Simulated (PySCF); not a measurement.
Consider C5H10FNSi2 (SMILES C[C@H]([SiH3])[SiH2]/C(C#N)=C\F).

Input file:

```
{"job": {"kind": "nmr", "xc": "PBE0", "basis": "pcSseg-1"}, "charge": 0, "multiplicity": 1}
C     -2.201342     1.213055    -0.088237
C     -0.949075     0.366275    -0.320113
Si    -1.344651    -1.496715    -0.126221
Si     0.464895     0.974631     0.795583
C      2.029264    -0.011566     0.336451
C      2.792101     0.455884    -0.741420
N      3.363962     0.890102    -1.636727
C      2.408154    -1.112014     0.975111
F      1.701836    -1.598778     2.002904
H     -1.999106     2.269433    -0.258674
H     -3.003840     0.911199    -0.759231
H     -2.558542     1.102064     0.933441
H     -0.632063     0.519508    -1.358594
H     -2.452406    -1.830154    -1.025740
H     -1.733437    -1.769524     1.257025
H     -0.167660    -2.285911    -0.496332
H      0.783665     2.386611     0.551935
H      0.206845     0.742354     2.217255
H      3.281599    -1.717205     0.764451
```

Command:

```sh
OMP_NUM_THREADS=1 python probes_run.py task.json out
```

Geometry: GFN2-xTB.

The calculation used PBE0/pcSseg-1, SCF density, gas phase, non-relativistic in PySCF 2.14.0.

What will maps of the electron density and electron localisation function show?

C–N (1.15 Å): ρ at the midpoint is about 3.5 e/Å³; the ELF peaks at about 0.85 between the atoms: a multiple bond.
C–C (1.33 Å): ρ at the midpoint is about 2.3 e/Å³; the ELF peaks at about 0.95 between the atoms: a short, multiple covalent bond.
C–F (1.34 Å): ρ is about 2.3 e/Å³ halfway; the ELF peaks at about 0.85 between the atoms, as expected for a shared but strongly polarised pair.
C–Si (1.91 Å): ρ at the midpoint is about 0.87 e/Å³; the ELF peaks at about 0.95 between the atoms (a covalent bond).

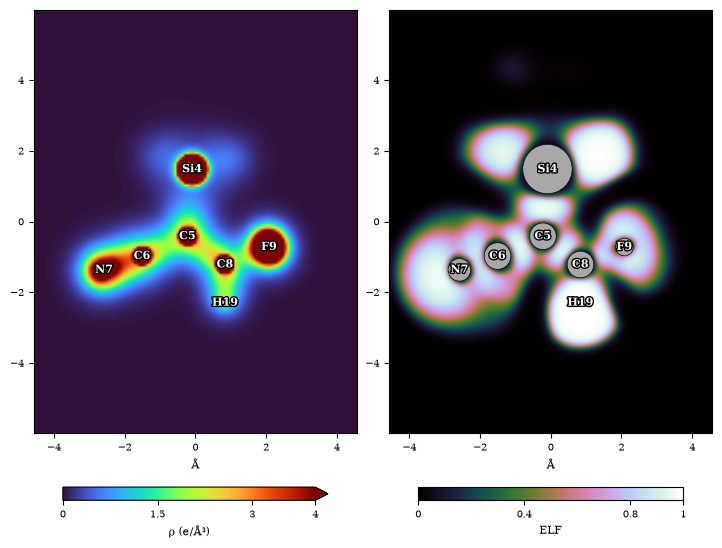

Computed electron density and electron localisation function on the plane of atoms C6, C5 and C8, in this order. Grey discs cover the atomic cores in the ELF map. 

Timing: the PBE0/pcSseg-1 NMR shielding run behind this (19 atoms in its input) took 28 s on one thread of AMD EPYC 9R45, with a peak memory of 1 GiB. The host was shared with other jobs.
